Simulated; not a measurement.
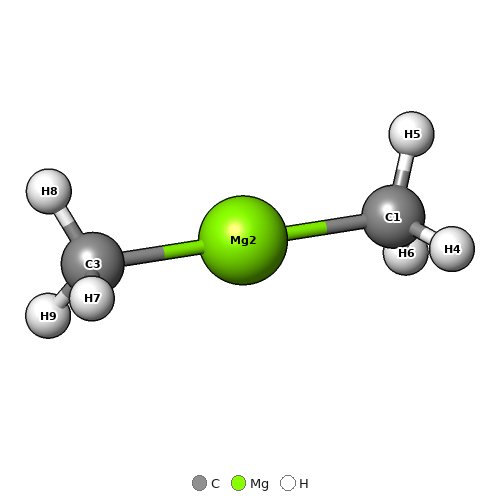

The system is C₂H₆Mg (SMILES [CH3][Mg][CH3]) with the probe Cl-; the picture shows it without the atoms that are moved over the map. The probe is moved over a plane parallel to the molecule's main plane, 3.96 Å above it. First axis: x of the probe's Cl atom. Second axis: y of the probe's Cl atom. Nothing is relaxed (molecule and probe rigid). The scan uses an 11 × 9 grid. Points are written as (first, second). All energies are given in eV relative to molecule and probe far apart, each relaxed in its own basis (no counterpoise correction). Method: RKS B3LYP-D4/def2-SVPD.

Range: x of the probe's Cl atom from −3.55 to 3.55 Å; y of the probe's Cl atom from −2.84 to 2.84 Å.

> Predict the map.

The lowest grid point is at (0.00 Å, 0.00 Å) [nearest 1 Mg at 3.96 Å], −0.477 eV from molecule and probe far apart, each relaxed in its own basis (no counterpoise correction). No other kind of well shows on this grid. The highest grid point, (−3.55 Å, 2.84 Å), lies 0.396 eV above the lowest. Fitted over the points near the minimum, the curvatures are about 0.088 and 0.15 eV/Å² along the soft and the stiff direction.

```csv
"y of the probe's Cl atom ↓, x of the probe's Cl atom →",−3.55,−2.84,−2.13,−1.42,−0.71,0.00,0.71,1.42,2.13,2.84,3.55
2.84,−0.080,−0.117,−0.159,−0.202,−0.236,−0.250,−0.237,−0.203,−0.161,−0.118,−0.082
2.13,−0.090,−0.136,−0.192,−0.252,−0.302,−0.321,−0.302,−0.253,−0.193,−0.137,−0.091
1.42,−0.101,−0.155,−0.224,−0.302,−0.369,−0.395,−0.368,−0.301,−0.223,−0.154,−0.100
0.71,−0.113,−0.172,−0.248,−0.340,−0.421,−0.453,−0.420,−0.338,−0.245,−0.168,−0.109
0.00,−0.126,−0.186,−0.262,−0.356,−0.442,−0.477,−0.441,−0.354,−0.258,−0.179,−0.119
−0.71,−0.134,−0.193,−0.264,−0.349,−0.426,−0.457,−0.424,−0.346,−0.259,−0.186,−0.128
−1.42,−0.132,−0.187,−0.249,−0.318,−0.378,−0.403,−0.377,−0.316,−0.245,−0.182,−0.127
−2.13,−0.118,−0.166,−0.217,−0.270,−0.313,−0.330,−0.313,−0.269,−0.216,−0.164,−0.117
−2.84,−0.100,−0.138,−0.178,−0.216,−0.246,−0.258,−0.246,−0.216,−0.178,−0.138,−0.100
```

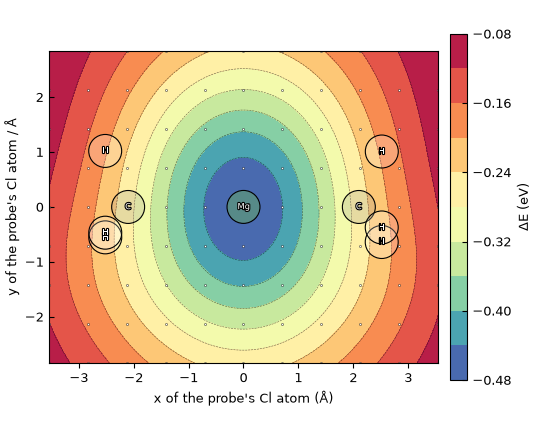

In the figure: filled contours, dots at the grid points, labelled circles for the molecule's atoms, projected on the plane. Between grid points the surface is interpolated.

Time for the 99 points that were run: 11 min on 1 thread of Arm Neoverse V2, with other jobs on the host.
